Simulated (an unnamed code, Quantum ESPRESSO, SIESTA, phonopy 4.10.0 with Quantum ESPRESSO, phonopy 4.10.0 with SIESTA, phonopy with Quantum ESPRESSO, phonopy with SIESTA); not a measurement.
# KNb (Pm-3m): converging finite-displacement phonons

Wanted: convergence of finite-displacement phonons of KNb (Pm-3m).

Calculated with Quantum ESPRESSO 7.5; DFT PBE, scalar-relativistic, plane waves, JTH PAW pseudopotentials (first level).

The structure was built from a prototype and need not be the compound's stable phase.

**1. Starting point**

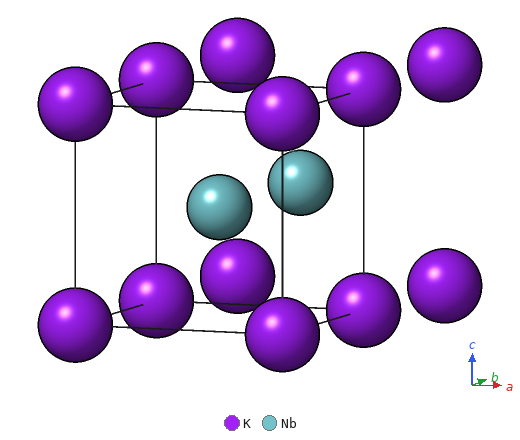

The starting structure, seen slightly off an axis (potassium purple, niobium teal). 1×2×1 cells are drawn. Some periodic images of atoms are drawn too.

**2. A probe with smearing**

A cheap run with smearing and empty bands tells whether the crystal has a gap, which sets the smearing width and the k meshes later on.

This step: DFT PBE, scalar-relativistic, plane waves, PAW; PAW set soft_1 (unnamed code).

input.yaml

```yaml
crystal:
  lattice:
    - [4.40543406, 0.0, 0.0]
    - [0.0, 4.40543406, 0.0]
    - [0.0, 0.0, 4.40543406]
  atoms:
    - { symbol: K, position: [0.0, 0.0, 0.0] }
    - { symbol: Nb, position: [0.5, 0.5, 0.5] }
kpoints:
  mp_grid: { grid: [4, 4, 4] }
hamiltonian:
  xc: pbe
  pseudopotentials: { kind: paw, paw: { folder: soft_1 } }
scf:
  occupations: { method: gaussian, width: 0.1 }
output:
  forces: true
  stress: true
  eigenvalues: true
```

Launch:

```
$ dft run input.yaml --threads 4 --pin off --max-ram 9216MiB --backend cpu --events-out ev --progress --plain --runs-dir out
```

Numbers of over 12 decimals in the logs are rounded to 6 here.

The program printed:

```text
Engine: dft, aarch64-unknown-linux-gnu
Pseudopotentials: kind: paw
Pseudopotential: K, paw, valence charge 9, recommended cutoff 420 eV (normal), soft_1/K.paw
Pseudopotential: Nb, paw, valence charge 13, recommended cutoff 420 eV (normal), soft_1/Nb.paw
Functional definition: PBE
  parameter kappa = 0.804
  parameter beta = 0.066725
  exchange = pbe_x(kappa = kappa, mu = beta*pi^2/3)
  correlation = pbe_c(beta = beta)
Crystal: 2 atoms, lattice volume = 85.500 Å³
Basis set: ecut = 420 eV, 1743 PW (Γ), exchange–correlation on 60×60×60 points (8 copies of the dense FFT grid, shifted against one another)
Bands: 15, of which v1, the nominal top of the filled ones, is band 11 counted from 1 (10 counted from 0)
Symmetry: 48 space group operations
Space group: Pm-3m (ITA 221), of the structure as read, at distance tolerance 4.4e-5 Å
k-points: 10 of 64
Non-local potential: K, projectors of the file, l = 0: 3, l = 1: 2, l = 2: 2
[...]
E_aug_tail   = 0.000042  (compensation charges beyond the density's cutoff)
  E_ewald      = -1465.934593
  E_smearing   = -0.041456  (= −TS)
  E_closure    = 0.000000  (closes the sum)
  Σ components = -6084.628435   (vs F -6084.628435, Δ=0.00e0)
--- Forces (eV/Å), atoms counted from 1 ---
  atom   1  K     -0.00000000    -0.00000000     0.00000000
  atom   2  Nb     0.00000000     0.00000000     0.00000000
  max |Σ_I F_I| component: 5.82e-29 eV/Å
--- Stress (GPa, compression-positive) ---
       -4.796924      -0.000000       0.000000
        0.000000      -4.796924       0.000000
        0.000000       0.000000      -4.796924
  P = ⅓ Tr σ = -4.7969 GPa (-47.969 kbar)
--- Band table (eV; the first three rows and the last of 10) ---
  k-point 0: bands = [... 7 lower, -9.1096, 1.5880, 3.9392, 3.9392, 5.0995, 5.0995, 5.0995, 9.7261]
  k-point 1: bands = [... 7 lower, -9.1066, 2.1431, 4.0543, 4.1523, 4.9495, 4.9495, 5.1373, 7.3408]
  k-point 2: bands = [... 7 lower, -9.1037, 3.0516, 4.1807, 4.3555, 4.8126, 4.8126, 5.1761, 5.6461]
  k-point 9: bands = [... 7 lower, -9.1736, 4.2769, 4.2769, 4.2769, 5.4876, 5.4876, 6.3561, 6.3561]
[key lines of the parts left out:]
SCF converged after 8 iterations
Free energy (F): -6084.628435 eV
Fermi energy:    4.534957 eV
```

The job ended after 0.36 s (4 threads of Arm Neoverse V2, shared host; peak memory 0.31 GiB).

Numbers from this step:

```yaml
pressure: -4.797 GPa
volume_per_atom: 42.75 Å³
gap_on_the_k_mesh: 0 eV
```

No gap opens on this mesh, so smearing is kept; the start stands at -4.8 GPa.

**3. The level's own cell, Quantum ESPRESSO PBE**

A level has its own equilibrium cell, which is sought here; levels that aren't relaxed below take the first one's cell. Plane waves with JTH PAW potentials: the basis doesn't move with the atoms and converges with the cutoff.

This step: DFT PBE, scalar-relativistic, plane waves, JTH PAW pseudopotentials (Quantum ESPRESSO 7.5).

relax.py

```python
import os
import numpy as np
from ase.io import read, write
from ase.calculators.espresso import Espresso, EspressoProfile
from ase.constraints import FixSymmetry
from ase.optimize import BFGS
from ase.filters import FrechetCellFilter

def calculator(label):
    return Espresso(profile=EspressoProfile(command='mpirun -n 4 pw.x -nk 4', pseudo_dir=os.path.abspath('pseudo')), directory=label,
                    pseudopotentials={'K': 'K.upf', 'Nb': 'Nb.upf'}, kpts=(10, 10, 10),
                    input_data=dict(ecutwfc=54.0, ecutrho=270.0, occupations='smearing', smearing='fd', degauss=0.00735, conv_thr=1e-10,
                                    mixing_beta=0.7, electron_maxstep=200, tprnfor=True, tstress=True, disk_io='none'))

atoms = read('POSCAR')
atoms.set_constraint(FixSymmetry(atoms, symprec=1e-3))
atoms.calc = calculator('relax')
opt = BFGS(FrechetCellFilter(atoms), trajectory='relax.traj')
if not opt.run(fmax=0.002, steps=80):
    raise RuntimeError('relaxation not converged')
print('cell', atoms.cell.cellpar().round(4), 'volume per atom', round(atoms.get_volume() / len(atoms), 4))
```

POSCAR

```
K  Nb
 1.0000000000000000
     4.4054340600000002    0.0000000000000000    0.0000000000000000
     0.0000000000000000    4.4054340600000002    0.0000000000000000
     0.0000000000000000    0.0000000000000000    4.4054340600000002
 K   Nb 
   1   1
Direct
  0.0000000000000000  0.0000000000000000  0.0000000000000000
  0.5000000000000000  0.5000000000000000  0.5000000000000000
```

Launch:

```
$ python relax.py
```

The program printed:

```text
[clock times left out]
Step          Energy          fmax
BFGS:    0    -6080.208403        1.221695
BFGS:    1    -6080.271076        1.178120
BFGS:    2    -6080.746735        0.287771
BFGS:    3    -6080.759031        0.167494
BFGS:    4    -6080.764859        0.009565
BFGS:    5    -6080.764862        0.000372
cell [ 3.8692  3.8692  3.8692 90.     90.     90.    ] volume per atom 28.9617
```

The steps of the relaxation:

```csv
step,energy less that of the first step (eV),volume (Å³)
1,0.0000,85.50
2,-0.0627,83.29
3,-0.5383,61.70
4,-0.5506,56.00
5,-0.5565,58.04
6,-0.5565,57.92
```

```csv
cell as run,before,after,change
a (Å),4.405,3.869,-12.2 %
b (Å),4.405,3.869,-12.2 %
c (Å),4.405,3.869,-12.2 %
volume (Å³/atom),42.75,28.96,-32.3 %
```

Final coordinates:

```xyz
2
Lattice="3.8692 0.0000 0.0000 0.0000 3.8692 0.0000 0.0000 0.0000 3.8692" Properties=species:S:1:pos:R:3 pbc="T T T"
K     0.0000    0.0000    0.0000
Nb    1.9346    1.9346    1.9346
```

Worked out from the results:

```yaml
volume_per_atom: 28.96 Å³
```

The cutoff is raised for this step, since the stress converges more slowly than the forces and a low one would shrink the cell.

**4. Displaced cells, Quantum ESPRESSO PBE (own cell)**

At the zone centre all cells move alike, so single atoms of the unit cell are moved, by 0.02 Å along the few directions that symmetry leaves unlike. A plane-wave run of another program serves as the yardstick of the series.

forces.py

```python
import os
import numpy as np
from ase.io import read, write
from ase.calculators.espresso import Espresso, EspressoProfile
from glob import glob

def calculator(label):
    return Espresso(profile=EspressoProfile(command='mpirun -n 4 pw.x -nk 4', pseudo_dir=os.path.abspath('pseudo')), directory=label,
                    pseudopotentials={'K': 'K.upf', 'Nb': 'Nb.upf'}, kpts=(10, 10, 10),
                    input_data=dict(ecutwfc=40.0, ecutrho=200.0, occupations='smearing', smearing='fd', degauss=0.00735, conv_thr=1e-10,
                                    mixing_beta=0.7, electron_maxstep=200, tprnfor=True, tstress=False, disk_io='none'))

forces = []
for name in sorted(glob('POSCAR-*')):
    atoms = read(name, format='vasp')
    atoms.calc = calculator(name.replace('POSCAR', 'disp'))
    forces.append(atoms.get_forces())
    print(name, 'energy', round(atoms.get_potential_energy(), 6), 'eV  largest force', round(float(abs(forces[-1]).max()), 5), 'eV/A', flush=True)
np.save('forces.npy', np.array(forces))
```

POSCAR

```
K  Nb
 1.0000000000000000
     3.8691700999999985    0.0000000000000000    0.0000000000000000
     0.0000000000000000    3.8691700999999985    0.0000000000000000
     0.0000000000000000    0.0000000000000000    3.8691700999999985
 K   Nb 
   1   1
Direct
  0.0000000000000000  0.0000000000000000  0.0000000000000000
  0.5000000000000000  0.5000000000000000  0.5000000000000000
```

displace.py

```python
import phonopy
from phonopy.interface.calculator import read_crystal_structure, write_supercells_with_displacements

cell, info = read_crystal_structure('POSCAR', interface_mode='vasp')
ph = phonopy.Phonopy(cell, supercell_matrix=[1, 1, 1], primitive_matrix='P')
ph.generate_displacements(distance=0.02)
write_supercells_with_displacements('vasp', ph.supercell, ph.supercells_with_displacements)
ph.save('phonopy_disp.yaml')
print(len(ph.supercells_with_displacements), 'displaced supercells of', len(ph.supercell), 'atoms')
```

Launch:

```
$ python displace.py
$ python forces.py
```

The program printed:

```text
POSCAR-001 energy -6080.745711 eV  largest force 0.05383 eV/A
POSCAR-002 energy -6080.74571 eV  largest force 0.05389 eV/A
```

Hardware: 4 MPI ranks.

The largest force component is 0.054 eV/Å. The forces are taken at 40 Ry, well under the cutoff of the relaxation, so they carry a larger basis error.

**5. Force constants by phonopy, Quantum ESPRESSO PBE (own cell)**

Forces over shifts give the constants, symmetry fills in the rest, and the drift of the forces is removed so that the acoustic modes vanish at Γ.

phonons.py

```python
import numpy as np
import phonopy

ph = phonopy.load('phonopy_disp.yaml', produce_fc=False, is_nac=False)
f = np.load('forces.npy')
ph.forces = f - f.mean(axis=1, keepdims=True)
ph.produce_force_constants()
ph.symmetrize_force_constants()
ph.run_qpoints([[0, 0, 0]])
print('THz', np.round(ph.qpoints.frequencies[0], 3))
ph.set_irreps([0, 0, 0], degeneracy_tolerance=0.05)
ph.show_irreps()
```

Launch:

```
$ python phonons.py
```

The program printed:

```text
THz [0.    0.    0.    4.891 4.891 4.891]

-------------------------------
  Irreducible representations
-------------------------------
q-point: [0. 0. 0.]
Point group: m-3m
Point group at q-point: m-3m

Original rotation matrices:

     1         2         3         4         5         6
 --------  --------  --------  --------  --------  --------
  1  0  0  -1  0  0   0 -1  0   0  1  0  -1  0  0   1  0  0
  0  1  0   0 -1  0   1  0  0  -1  0  0   0 -1  0   0  1  0
  0  0  1   0  0 -1   0  0  1   0  0 -1   0  0  1   0  0 -1

     7         8         9        10        11        12
 --------  --------  --------  --------  --------  --------
  0  1  0   0 -1  0   1  0  0  -1  0  0   0 -1  0   0  1  0
 -1  0  0   1  0  0   0 -1  0   0  1  0  -1  0  0   1  0  0
  0  0  1   0  0 -1   0  0 -1   0  0  1   0  0 -1   0  0  1

    13        14        15        16        17        18
 --------  --------  --------  --------  --------  --------
 -1  0  0   1  0  0   0  1  0   0 -1  0   0  0  1   0  0 -1
  0  1  0   0 -1  0   1  0  0  -1  0  0   1  0  0  -1  0  0
  0  0 -1   0  0  1   0  0 -1   0  0  1   0  1  0   0 -1  0

    19        20        21        22        23        24
 --------  --------  --------  --------  --------  --------
  0  0  1   0  0 -1   0  0  1   0  0 -1   0  0  1   0  0 -1
  0 -1  0   0  1  0  -1  0  0   1  0  0   0  1  0   0 -1  0
  1  0  0  -1  0  0   0 -1  0   0  1  0  -1  0  0   1  0  0

    25        26        27        28        29        30
 --------  --------  --------  --------  --------  --------
  0  0 -1   0  0  1   0  0 -1   0  0  1   0  0 -1   0  0  1
  1  0  0  -1  0  0   0 -1  0   0  1  0  -1  0  0   1  0  0
  0 -1  0   0  1  0  -1  0  0   1  0  0   0  1  0   0 -1  0

    31        32        33        34        35        36
 --------  --------  --------  --------  --------  --------
  0  0 -1   0  0  1   0  1  0   0 -1  0   1  0  0  -1  0  0
[...]
37        38        39        40        41        42
 --------  --------  --------  --------  --------  --------
[...]
43        44        45        46        47        48
 --------  --------  --------  --------  --------  --------
[...]
Transformation matrix:

 1.000  0.000  0.000
 0.000  1.000  0.000
 0.000  0.000  1.000

Rotation matrices after transformation matrix:

     E         i        C4        S4       C4^2       sgh
 --------  --------  --------  --------  --------  --------
[...]
C4        S4       C4^2       sgh       C2        sgd
 --------  --------  --------  --------  --------  --------
[...]
C4^2       sgh       C2        sgd       C3        S6
 --------  --------  --------  --------  --------  --------
[...]
C2        sgd       C3        S6        C4        S4
 --------  --------  --------  --------  --------  --------
[...]
C3        S6        C2        sgd       C3        S6
 --------  --------  --------  --------  --------  --------
[...]
C4        S4        C3        S6        C4        S4
 --------  --------  --------  --------  --------  --------
[...]
0  1  0   0 -1  0   0  0  1   0  0 -1   0  0  1   0  0 -1
  1  0  0  -1  0  0   1  0  0  -1  0  0   0 -1  0   0  1  0

    C3        S6        C2        sgd       C3        S6
 --------  --------  --------  --------  --------  --------
  0 -1  0   0  1  0  -1  0  0   1  0  0   0 -1  0   0  1  0
  0  0  1   0  0 -1   0  0  1   0  0 -1   0  0 -1   0  0  1
 -1  0  0   1  0  0   0  1  0   0 -1  0   1  0  0  -1  0  0

    C2        sgd       C3        S6        C4        S4
 --------  --------  --------  --------  --------  --------
 -1  0  0   1  0  0   0  1  0   0 -1  0   1  0  0  -1  0  0
  0  0 -1   0  0  1   0  0 -1   0  0  1   0  0 -1   0  0  1
  0 -1  0   0  1  0  -1  0  0   1  0  0   0  1  0   0 -1  0

Character table:

  1 (  -0.000): T1u
    ( 3,   0.0) ( 3, 180.0) ( 1,   0.0) ( 1, 180.0) ( 1, 180.0) ( 1,   0.0)
    ( 1,   0.0) ( 1, 180.0) ( 1, 180.0) ( 1,   0.0) ( 1, 180.0) ( 1,   0.0)
    ( 1, 180.0) ( 1,   0.0) ( 1, 180.0) ( 1,   0.0) ( 0,   0.0) ( 0,   0.0)
    ( 1, 180.0) ( 1,   0.0) ( 0,   0.0) ( 0,   0.0) ( 1,   0.0) ( 1, 180.0)
    ( 0,   0.0) ( 0,   0.0) ( 1, 180.0) ( 1,   0.0) ( 0,   0.0) ( 0,   0.0)
    ( 1,   0.0) ( 1, 180.0) ( 0,   0.0) ( 0,   0.0) ( 1,   0.0) ( 1, 180.0)
    ( 0,   0.0) ( 0,   0.0) ( 1, 180.0) ( 1,   0.0) ( 0,   0.0) ( 0,   0.0)
    ( 1, 180.0) ( 1,   0.0) ( 0,   0.0) ( 0,   0.0) ( 1,   0.0) ( 1, 180.0)

  4 (   4.891): T1u
    ( 3,   0.0) ( 3, 180.0) ( 1,   0.0) ( 1, 180.0) ( 1, 180.0) ( 1,   0.0)
    ( 1,   0.0) ( 1, 180.0) ( 1, 180.0) ( 1,   0.0) ( 1, 180.0) ( 1,   0.0)
    ( 1, 180.0) ( 1,   0.0) ( 1, 180.0) ( 1,   0.0) ( 0,   0.0) ( 0,   0.0)
    ( 1, 180.0) ( 1,   0.0) ( 0,   0.0) ( 0,   0.0) ( 1,   0.0) ( 1, 180.0)
    ( 0,   0.0) ( 0,   0.0) ( 1, 180.0) ( 1,   0.0) ( 0,   0.0) ( 0,   0.0)
    ( 1,   0.0) ( 1, 180.0) ( 0,   0.0) ( 0,   0.0) ( 1,   0.0) ( 1, 180.0)
    ( 0,   0.0) ( 0,   0.0) ( 1, 180.0) ( 1,   0.0) ( 0,   0.0) ( 0,   0.0)
    ( 1, 180.0) ( 1,   0.0) ( 0,   0.0) ( 0,   0.0) ( 1,   0.0) ( 1, 180.0)
```

Numbers from this step:

* highest optical zone-centre mode (no LO-TO term): 163.1 cm⁻¹
* lowest optical zone-centre mode: 163.1 cm⁻¹

No LO-TO term; unit eigenvectors of the mass-weighted matrix. Modes at Γ, with each element's share of the kinetic energy:

```csv
mode,frequency (cm⁻¹),symmetry,K %,Nb %
1,0.0,T1u,30,70
2,0.0,T1u,30,70
3,0.0,T1u,30,70
4,163.1,T1u,70,30
5,163.1,T1u,70,30
6,163.1,T1u,70,30
```

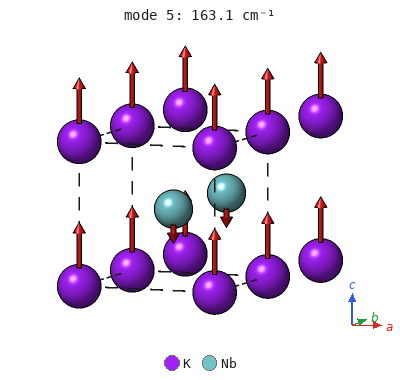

Displacement patterns of mode 5 at Γ; arrows are exaggerated. 1×2×1 cells are drawn. Some periodic images of atoms are drawn too.

The lowest optical mode at Γ lies at 163 cm⁻¹.

**6. Displaced cells, cutoff 600 Ry**

The cutoff sets the plane-wave basis or, with atomic orbitals, the real-space grid on which the energy ripples as atoms move; second derivatives magnify both errors, so it is scanned. Strictly confined atomic orbitals (SZ) keep the basis small; forces then carry an error of the basis and a ripple from the real-space grid.

This step: DFT PBE, numerical atomic orbitals (SZ), PseudoDojo norm-conserving pseudopotentials converted to PSML (SIESTA 5.4.2).

forces.py

```python
import os
import numpy as np
from ase.io import read, write
from ase.units import Rydberg
from ase.calculators.siesta import Siesta
from ase.calculators.siesta.parameters import Species
from glob import glob

def calculator(label):
    return Siesta(label='siesta', directory=label, command='mpirun -n 4 siesta < PREFIX.fdf > PREFIX.out', xc='PBE', basis_set='SZ',
                  energy_shift=0.02 * Rydberg, mesh_cutoff=600 * Rydberg, spin='non-polarized', pseudo_path=os.path.abspath('pseudo'), symlink_pseudos=True,
                  species=[Species(symbol=e, basis_set='SZ', pseudopotential=e + '.psml') for e in ['K', 'Nb']],
                  fdf_arguments={'kgrid.MonkhorstPack': ['12 0 0 0.0', '0 12 0 0.0', '0 0 12 0.0'], 'SCF.DM.Tolerance': 1e-6, 'MaxSCFIterations': 200, 'SCF.MustConverge': True,
                                 'ElectronicTemperature': '0.1 eV', 'SCF.Mixer.Weight': 0.2, 'SCF.Mixer.History': 8, 'Diag.ParallelOverK': True})

forces = []
for name in sorted(glob('POSCAR-*')):
    atoms = read(name, format='vasp')
    atoms.calc = calculator(name.replace('POSCAR', 'disp'))
    forces.append(atoms.get_forces())
    print(name, 'energy', round(atoms.get_potential_energy(), 6), 'eV  largest force', round(float(abs(forces[-1]).max()), 5), 'eV/A', flush=True)
np.save('forces.npy', np.array(forces))
```

POSCAR is that of step 4.

displace.py is that of step 4.

Launch:

```
$ python displace.py
$ python forces.py
```

The program printed:

```text
POSCAR-001 energy -2500.980438 eV  largest force 0.07673 eV/A
POSCAR-002 energy -2500.980414 eV  largest force 0.07872 eV/A
```

The largest force component is 0.079 eV/Å.

**7. Force constants by phonopy, cutoff 600 Ry**

phonons.py is that of step 5.

Launch:

```
$ python phonons.py
```

The program printed:

```text
THz [0.    0.    0.    5.856 5.856 5.856]

-------------------------------
  Irreducible representations
-------------------------------
q-point: [0. 0. 0.]
Point group: m-3m
Point group at q-point: m-3m

Original rotation matrices:

     1         2         3         4         5         6
 --------  --------  --------  --------  --------  --------
  1  0  0  -1  0  0   0 -1  0   0  1  0  -1  0  0   1  0  0
  0  1  0   0 -1  0   1  0  0  -1  0  0   0 -1  0   0  1  0
  0  0  1   0  0 -1   0  0  1   0  0 -1   0  0  1   0  0 -1

     7         8         9        10        11        12
 --------  --------  --------  --------  --------  --------
[...]
13        14        15        16        17        18
 --------  --------  --------  --------  --------  --------
[...]
37        38        39        40        41        42
[...]
43        44        45        46        47        48
[...]
Transformation matrix:

 1.000  0.000  0.000
 0.000  1.000  0.000
 0.000  0.000  1.000

Rotation matrices after transformation matrix:

[...]
C4        S4       C4^2       sgh       C2        sgd
[...]
C4^2       sgh       C2        sgd       C3        S6
[...]
C2        sgd       C3        S6        C4        S4
[...]
C3        S6        C2        sgd       C3        S6
[...]
C4        S4        C3        S6        C4        S4
[...]
C3        S6        C2        sgd       C3        S6
 --------  --------  --------  --------  --------  --------
[...]
C2        sgd       C3        S6        C4        S4
 --------  --------  --------  --------  --------  --------
[...]
0  0 -1   0  0  1   0  0 -1   0  0  1   0  0 -1   0  0  1
  0 -1  0   0  1  0  -1  0  0   1  0  0   0  1  0   0 -1  0

Character table:

  1 (   0.000): T1u
    ( 3,   0.0) ( 3, 180.0) ( 1,   0.0) ( 1, 180.0) ( 1, 180.0) ( 1,   0.0)
    ( 1,   0.0) ( 1, 180.0) ( 1, 180.0) ( 1,   0.0) ( 1, 180.0) ( 1,   0.0)
    ( 1, 180.0) ( 1,   0.0) ( 1, 180.0) ( 1,   0.0) ( 0,   0.0) ( 0,   0.0)
[...]
4 (   5.856): T1u
[...]
( 0,   0.0) ( 0,   0.0) ( 1, 180.0) ( 1,   0.0) ( 0,   0.0) ( 0,   0.0)
    ( 1, 180.0) ( 1,   0.0) ( 0,   0.0) ( 0,   0.0) ( 1,   0.0) ( 1, 180.0)
```

The highest optical mode goes from 163 cm⁻¹ in the first run to 195 cm⁻¹ in the same cell.

**8. The two compared: Quantum ESPRESSO PBE JTH PAW 40 (own cell) and SIESTA PBE SZ, grid 600 Ry**

Both runs label their modes, so like is set beside like.

Numbers from this step:

| Quantity | Value |
| --- | --- |
| root-mean-square difference | 32.2 cm⁻¹ |
| largest difference | 32.2 cm⁻¹ |

Optical modes, paired by symmetry label. Frequencies side by side, by row:

```csv
q (reciprocal lattice),mode,Quantum ESPRESSO PBE JTH PAW 40 (own cell) (cm⁻¹),"SIESTA PBE SZ, grid 600 Ry (cm⁻¹)"
0 0 0,4,163.1,195.3
0 0 0,5,163.1,195.3
0 0 0,6,163.1,195.3
```

The largest difference on the solved modes is 32.2 cm⁻¹, 20 % of the first level's highest frequency, on a mode that goes from 163 to 195 cm⁻¹.

[end of part 1 of 2]

[Host names and launcher messages were left out of these logs when they were recorded.]

[Logs are printed without paths, hosts, clocks, repeated set-up lines and the standing remarks that a program may print on its own settings, such as how far it seeks lower states.]

[Hosts, paths, dates, database ids (printed as entryN), source tags and the programs' standing remarks are cut or masked in the printed files.]
